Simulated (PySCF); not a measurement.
# NMR shielding calculation of C₆H₁₁F₃O₂

System: C₆H₁₁F₃O₂.
Method: GIAO PBE0/6-31G* NMR shielding, non-relativistic, gas phase (PySCF 2.14.0).

The geometry comes from this level: GFN2-xTB. Figures and captions count atoms from 1; the log counts them from 0 in places.

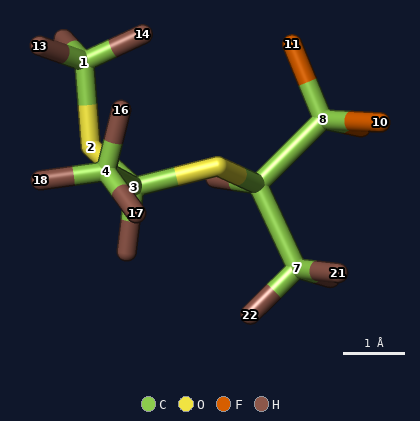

Figure 1. The structure (stick view, seen at a tilt; atoms are numbered from 1 in the order of the input). Bond lengths as drawn: C–C 1.52 to 1.53 Å, C–F 1.34 Å, C–H 1.09 to 1.10 Å and C–O 1.40 to 1.42 Å.

Input
```
{"job": {"xc": "PBE0", "basis": "6-31G*", "kind": "nmr", "pop": false}, "charge": 0, "multiplicity": 1}
C      2.017681    -1.427636     0.352679
O      1.465425    -0.775020    -0.781232
C      0.995401     0.522140    -0.570579
C      2.004171     1.486358     0.042041
O     -0.137313     0.538086     0.281004
C     -1.247614    -0.192468    -0.193516
C     -2.213703     0.663587    -1.009646
C     -1.959660    -0.738762     1.047029
F     -2.979409    -1.546446     0.707911
F     -2.475145     0.221551     1.818513
F     -1.145631    -1.464448     1.822783
H      2.075533    -2.481350     0.087736
H      3.021213    -1.052752     0.571146
H      1.378412    -1.305183     1.229609
H      0.711070     0.859260    -1.580435
H      2.176527     1.228858     1.082648
H      1.603180     2.493501    -0.004237
H      2.936441     1.438477    -0.513131
H     -0.904330    -1.063316    -0.772127
H     -3.080957     0.074641    -1.295603
H     -2.534157     1.516961    -0.416802
H     -1.717547     1.023345    -1.906640
```

The first line tells a small driver script what to run in PySCF; the rest is the geometry in Å.

Run on 1 CPU thread, shared host.

Command:
```bash
OMP_NUM_THREADS=1 python <driver script> task.json out
```

Output
```
coarse grid: 18768 points
cycle   1  E = -684.3250029531  dE =  1.571e+00  |g| = 1.123e+00  |ddm| = 4.209e+00
cycle   2  E = -684.1211592532  dE =  2.038e-01  |g| = 1.593e+00  |ddm| = 1.796e+00
cycle   3  E = -684.5536889731  dE = -4.325e-01  |g| = 9.037e-02  |ddm| = 1.098e+00
cycle   4  E = -684.5551758883  dE = -1.487e-03  |g| = 4.036e-02  |ddm| = 1.018e-01
cycle   5  E = -684.5555560619  dE = -3.802e-04  |g| = 6.129e-03  |ddm| = 3.619e-02
cycle   6  E = -684.5555629894  dE = -6.927e-06  |g| = 2.364e-03  |ddm| = 6.648e-03
final grid: 183568 points
cycle   7  E = -684.5048293843  dE = -4.348e-05  |g| = 1.400e-02  |ddm| = 3.053e-02
cycle   8  E = -684.5047971864  dE =  3.220e-05  |g| = 1.949e-02  |ddm| = 2.356e-02
cycle   9  E = -684.5048686973  dE = -7.151e-05  |g| = 1.228e-03  |ddm| = 1.364e-02
cycle  10  E = -684.5048690315  dE = -3.342e-07  |g| = 2.437e-04  |ddm| = 1.290e-03
cycle  11  E = -684.5048690409  dE = -9.356e-09  |g| = 1.178e-04  |ddm| = 2.755e-04
cycle  12  E = -684.5048690432  dE = -2.328e-09  |g| = 2.930e-05  |ddm| = 1.131e-04
cycle  13  E = -684.5048690434  dE = -1.703e-10  |g| = 5.243e-06  |ddm| = 2.793e-05
```

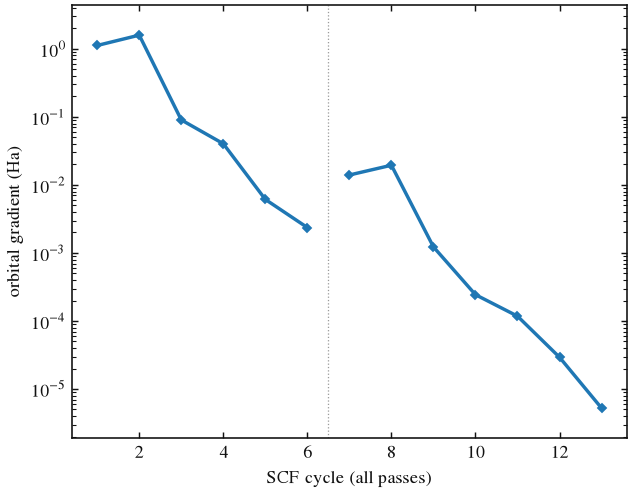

Figure 2. Convergence of the self-consistent field: orbital gradient against the SCF cycle. The dotted line marks the change from a coarse to the final integration grid. The first 6 cycles use a coarse grid, the final grid takes over at cycle 7, and the field converges after 13 cycles in all.

```
converged SCF energy = -684.5048690434

GIAO shielding tensors (ppm)
atom      isotropic    diamagn.    paramagn.     s11        s22        s33       span
  0 C      149.725     246.833     -97.108    124.745    133.331    191.097     66.352
  1 O      292.719     392.639     -99.921    238.739    312.233    327.184     88.446
  2 C      102.842     238.404    -135.562     76.000    109.723    122.805     46.805
  3 C      176.955     251.918     -74.962    158.750    175.963    196.154     37.404
  4 O      261.793     395.938    -134.145    226.083    271.654    287.642     61.559
  5 C      127.907     244.952    -117.046    101.284    125.292    157.144     55.860
  6 C      182.372     249.839     -67.468    166.500    183.585    197.031     30.531
  7 C       68.884     244.341    -175.457     64.023     70.711     71.919      7.896
  8 F      284.287     469.959    -185.672    206.170    286.387    360.303    154.132
  9 F      293.987     472.793    -178.806    218.075    306.163    357.723    139.648
 10 F      286.649     476.617    -189.968    211.053    289.513    359.381    148.328
 11 H       29.135      29.937      -0.802     25.602     26.710     35.091      9.489
 12 H       29.150      29.947      -0.797     24.711     27.428     35.310     10.598
 13 H       28.613      31.038      -2.425     23.481     29.376     32.982      9.501
 14 H       27.219      31.243      -4.023     24.003     27.140     30.515      6.512
 15 H       30.842      31.698      -0.856     27.666     30.118     34.743      7.077
 16 H       31.255      30.753       0.502     26.975     29.952     36.837      9.862
 17 H       31.340      30.328       1.012     27.147     29.015     37.859     10.712
 18 H       27.933      31.581      -3.648     24.471     28.853     30.475      6.004
 19 H       31.354      29.315       2.039     26.384     29.788     37.891     11.507
 20 H       31.115      30.204       0.911     27.524     29.599     36.222      8.698
 21 H       31.136      30.670       0.466     26.162     30.689     36.558     10.396
```

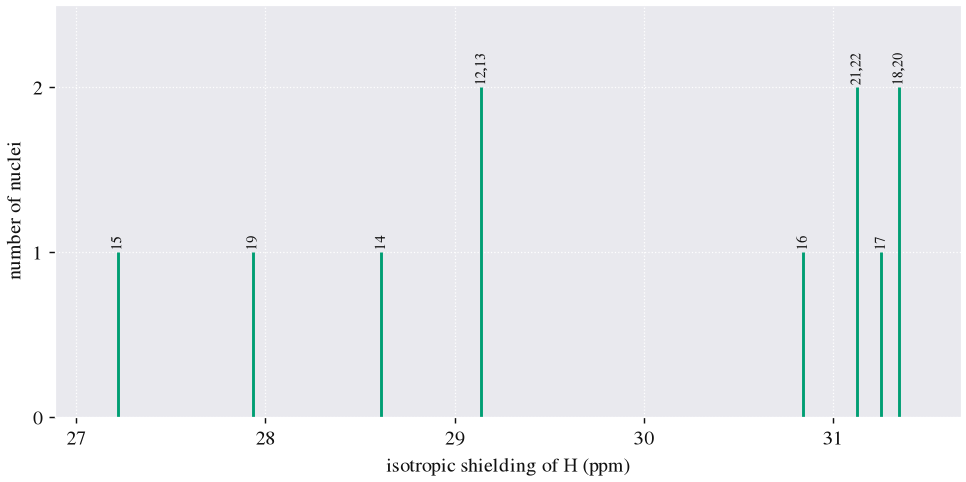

Figure 3. Isotropic shieldings of the hydrogen nuclei in this fixed geometry, labelled by atom number; shielding grows to the right, so chemical shift grows to the left. The least shielded is H15 (27.2 ppm), the most shielded H20 (31.4 ppm).

Key numbers

- outcome: converged
- total energy: −684.504869 hartree
- HOMO: −7.75 eV
- LUMO: 2.58 eV
- dipole moment: 2.02 D
- isotropic shielding, C: 68.9 to 182.4 ppm
- isotropic shielding, O: 261.8 to 292.7 ppm
- isotropic shielding, F: 284.3 to 294.0 ppm
- isotropic shielding, H: 27.2 to 31.4 ppm
- wall time: 25 s
- peak memory: 0.87 GiB

Hardware used: one thread of Intel Xeon 6975P-C. The machine was shared with other jobs.
